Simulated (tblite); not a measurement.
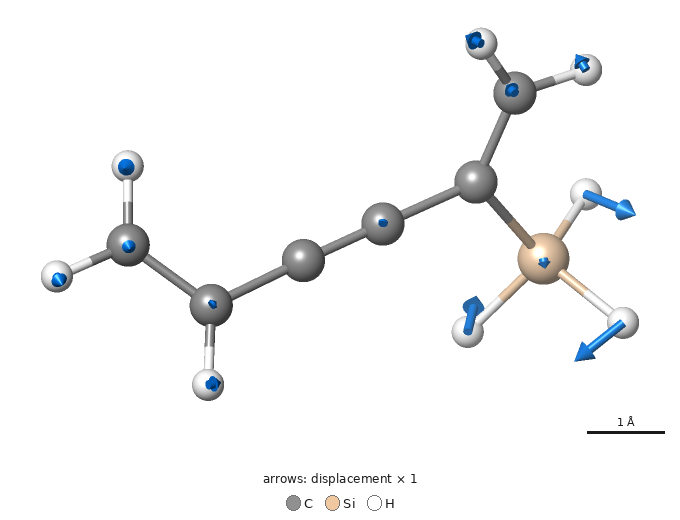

A relaxation of C$_{6}$H$_{8}$Si. The starting structure is drawn; blue arrows show the displacements, at their true length. The two geometries are superimposed by the best rigid fit.

A ball-and-stick model, seen at a tilt.

The calculation used GFN2-xTB geometry optimisation, gas phase in tblite. 

**Atoms of which element are displaced furthest, and by how much?**

Hydrogen: up to 0.94 Å, against 0.21 Å for carbon.

**Describe the change and its energy.**

The atom that moves furthest after the best rigid fit is an H atom (0.94 Å). Largest moves by element: H 0.94 Å, C 0.21 Å, Si 0.14 Å. Some distances before and after: C–Si 1.838 → 1.896 Å, C–C 1.441 → 1.407 Å, H–Si 1.487 → 1.465 Å, C–H 1.067 → 1.080 Å. Bond angles that change, for instance: C–C–C 116.4° → 123.7°, C–C–H 122.0° → 115.3°, C–C–H 115.8° → 121.3°. Among other motions, groups turn about C–Si by about 40°. Over 102 geometry steps the energy falls by 0.226 eV.

Time and hardware: the GFN2-xTB geometry optimisation behind this (15 atoms in its input) took 0.92 s of wall time on one thread of Arm Neoverse N1, with a peak memory of 0.18 GiB. The host was shared with other jobs.
